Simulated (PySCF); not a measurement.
# C$_{2}$H$_{8}$FN, SMILES `CN.CF`: electronic structure

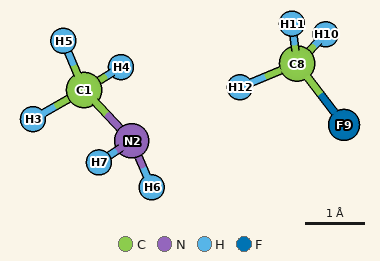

The molecule, with its atoms numbered as below. The pair's geometry is semi-empirical, so its contact may be too short or too long.

Coordinates in Å:

```
C1      -2.4655    0.3816   -0.0993
N2      -1.4163   -0.6029    0.1136
H3      -3.4648   -0.0491   -0.2478
H4      -2.2120    0.9741   -0.9778
H5      -2.5009    1.0439    0.7650
H6      -1.3633   -1.2355   -0.6786
H7      -1.6218   -1.1626    0.9350
C8       1.6065    0.6166    0.1056
F9       2.4465   -0.4412   -0.1236
H10      1.7199    1.3154   -0.7240
H11      1.9085    1.0825    1.0442
H12      0.5838    0.2330    0.1633
```

### 1. Bonding charge

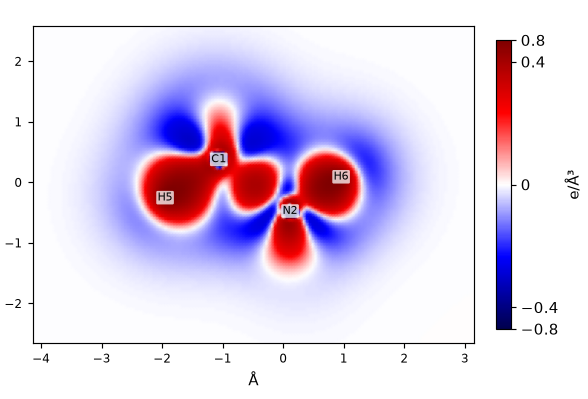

Deformation density (molecule less spherical, spin-averaged free atoms) in the plane of C1, N2, H5 and H6; colour scale in e/Å³, logarithmic beyond ±0.1; red: gain, blue: loss.

Method: PBE/def2-SVPD; geometry: GFN2-xTB; program: PySCF.

**Describe the bonding that the map shows.**

N2–H6: +0.79 e/Å³ at the bond critical point (bond length 1.01 Å). C1–H5: +0.67 e/Å³ at the bond critical point (bond length 1.09 Å). C1–N2: +0.30 e/Å³ at the bond critical point (bond length 1.45 Å). In all, 2.3 electrons gather in the regions of gain relative to the promolecule.

**Where do the Hirshfeld charges lie?**

The highest Hirshfeld charge is on H6 (+0.11 e), the lowest on N2 (−0.16 e).

### 2. Bond critical points

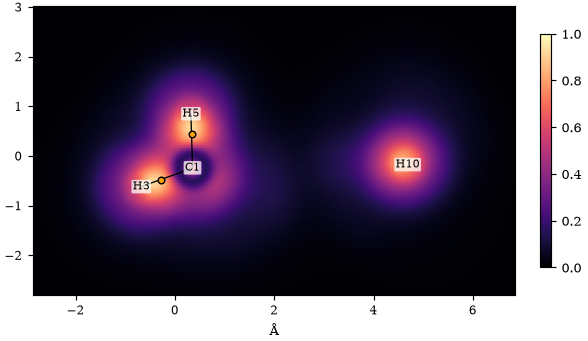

Localised orbital locator (LOL) in the plane of C1, H3, H5 and H10, with bond paths and bond critical points (dots).

**What values does LOL take at the bond critical points in this plane?**

C1–H5: about 0.89; C1–H3: about 0.88. Values above 0.5 mark slow, localised electrons, as in shared pairs; low values at a critical point mark a polar or closed-shell contact whose critical point lies between the shells.

**Where along C1–H5 does the critical point lie?**

0.69 Å from C1 and 0.40 Å from H5.

### 3. Local ionisation energy

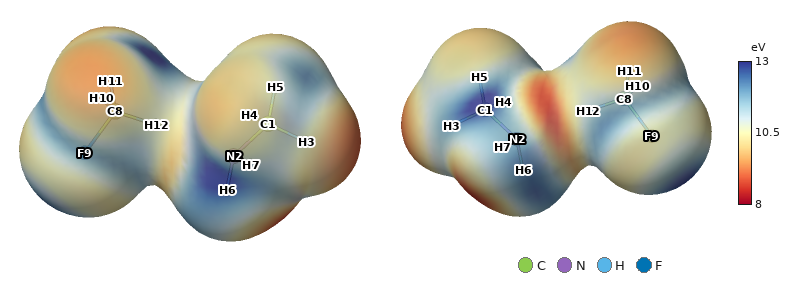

Average local ionisation energy on the surface of electron density 0.001 a.u. (back view left, front view right).

**Where are the most loosely bound electrons on this surface?**

The lowest value is 8.5 eV, near H12 (1.75 Å) and H7 (1.91 Å). Further minima include 8.9 eV, 1.4 Å from H3; 9.8 eV, near H6 (1.62 Å) and H12 (1.75 Å). For comparison, the highest occupied orbital lies at −5.6 eV.

**What volume does the surface enclose, and what is the dipole moment?**

About 104 Å³; the dipole moment is 2.8 D.

### 4. Binding density

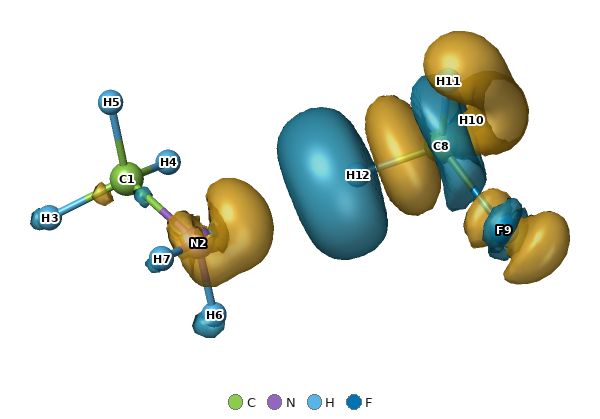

Density of the complex less the densities of the two fragments at the same geometry, ±0.004 e/Å³ (yellow: gain, teal: loss). Fragment A: H5CN (atoms 1–7); fragment B: H3CF.

**How is the density rearranged on binding?**

Hirshfeld charges show 0.017 e passing from A to B. By Hirshfeld charges, electrons gather most on F9 (−0.011 e) and leave H12 most (+0.025 e); 0.08 e is displaced in all, which induces a dipole of 0.71 D.

**What is the interaction energy, and which contacts carry it?**

The counterpoise-corrected interaction energy of the frozen fragments is −0.7 kcal/mol without dispersion correction and −1.6 kcal/mol with D3(BJ). The pair geometry is semi-empirical, not a minimum at this level. Contacts: N2···H12, weak C–H hydrogen bond, 2.17 Å, ρ = 0.022 a.u. The pose is a local one from a semi-empirical search, not shown to be the most stable.

The PySCF runs shown took 57 s and 2.8 min on 1 thread of Intel(R) Xeon(R) Processor @ 2.50GHz (Skylake/Cascade Lake), on a shared host.
